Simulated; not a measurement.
# C2H5NSi (SMILES N=C=C[SiH3]): what the fields show

The calculation's input:

```
crystal:
  periodic: [false, false, false]
  atoms:
    - {symbol: N, position_ang: [0.336327, 0.852558, -2.253733]}
    - {symbol: C, position_ang: [0.485740, 0.660269, -1.063641]}
    - {symbol: C, position_ang: [0.690758, 0.331455, 0.184885]}
    - {symbol: Si, position_ang: [-0.445944, -0.834161, 1.061496]}
    - {symbol: H, position_ang: [-0.241366, 1.638155, -2.537959]}
    - {symbol: H, position_ang: [1.547733, 0.771094, 0.685734]}
    - {symbol: H, position_ang: [-1.518649, -1.245716, 0.121185]}
    - {symbol: H, position_ang: [0.290326, -2.037141, 1.533310]}
    - {symbol: H, position_ang: [-1.056523, -0.182914, 2.251621]}
basis:
  gaussian: {orbitals: def2-TZVPP}
hamiltonian: {xc: pbe0, dispersion: d4}
output: {orbitals: {seedname: orbitals}}
```

Launched as:

```sh
dft run in.yaml --threads 2 --pin off --events-out ev --progress --plain --max-ram 4352MiB
```

Geometry: PBE0-D4/def2-TZVP.

Computed with RKS PBE0-D4/def2-TZVPP.

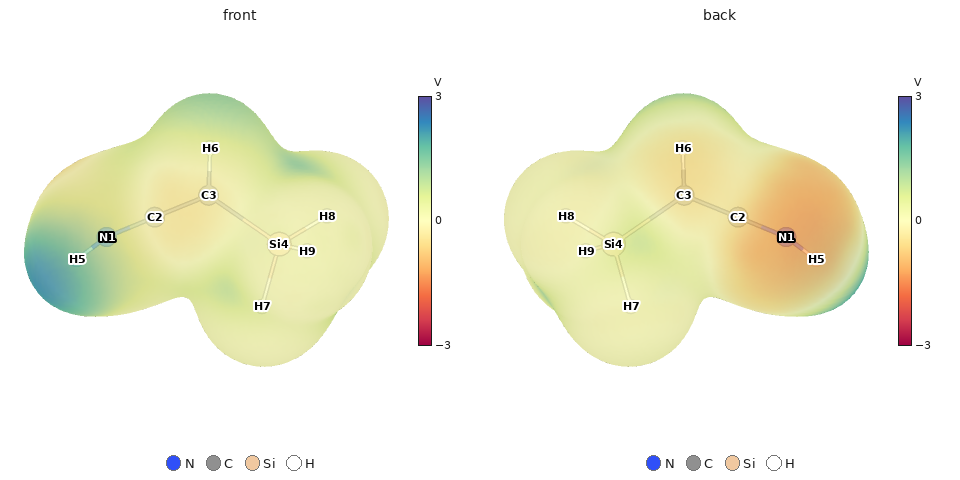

Figure 1. The molecular electrostatic potential painted on the density surface at 0.002 e/bohr³, seen from the front and from behind; red is negative and blue positive.

> Where is the surface potential most negative and most positive?

The most negative region (about −1.3 V) lies over N1, the most positive (about +2.2 V) over H5. N1 is a likely acceptor of a hydrogen bond.

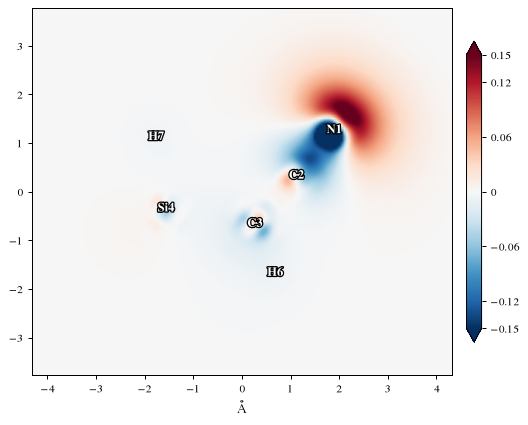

Figure 2. The HOMO on the plane of atoms C2, C3 and Si4 (values in Å⁻³ᐟ²; the overall sign is arbitrary).

> What is the character of this orbital?

Its weight (Hirshfeld) is mainly on C3 (about 40 %), N1 (about 25 %) and C2 (about 20 %). Its energy is −7.07 eV.

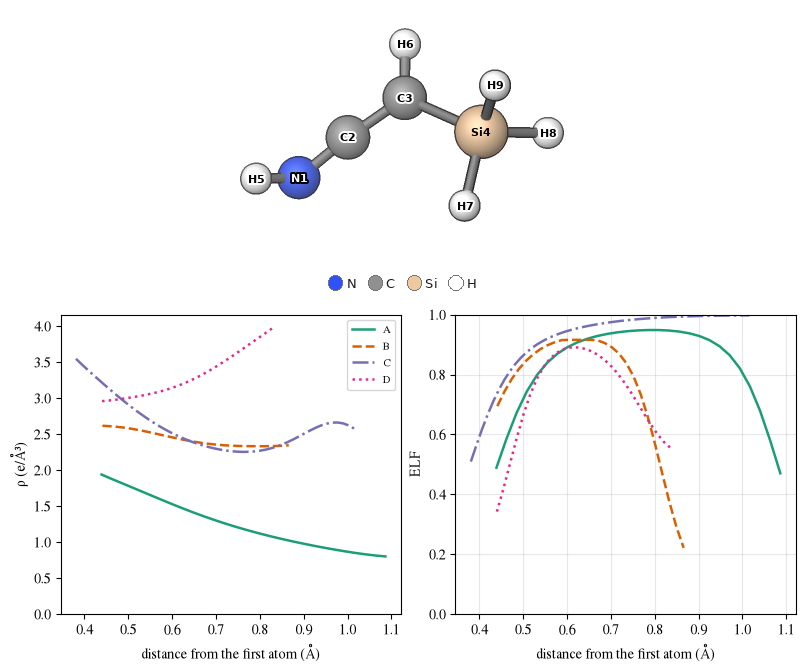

Figure 3. Total electron density and ELF along straight lines between neighbouring atoms. The curves leave out the atomic cores. The structure is drawn too.

> Which curve belongs to which contact (C–C, C–N, C–Si and N–H)? The first atom named is at distance zero.

Curve A: C–Si (1.85 Å): ρ is about 0.95 e/Å³ halfway; the ELF peaks at about 0.95 between the atoms, as expected for a shared electron pair. Curve B: C–C (1.31 Å): ρ at the midpoint is about 2.4 e/Å³; the ELF peaks at about 0.90 between the atoms (a short, multiple covalent bond). Curve C: N–H (1.02 Å): the density is about 2.9 e/Å³ at the midpoint; the ELF climbs to about 1 towards the hydrogen, as it does in any bond to H; a covalent bond by its length. Curve D: C–N (1.21 Å): ρ is about 3.2 e/Å³ halfway; the ELF peaks at about 0.90 between the atoms; a multiple bond.

Timing: the PBE0-D4/def2-TZVPP single point behind this (9 atoms in its input) took 2.8 s on 2 threads of Arm Neoverse V1. The host was shared, and the program was a development build.
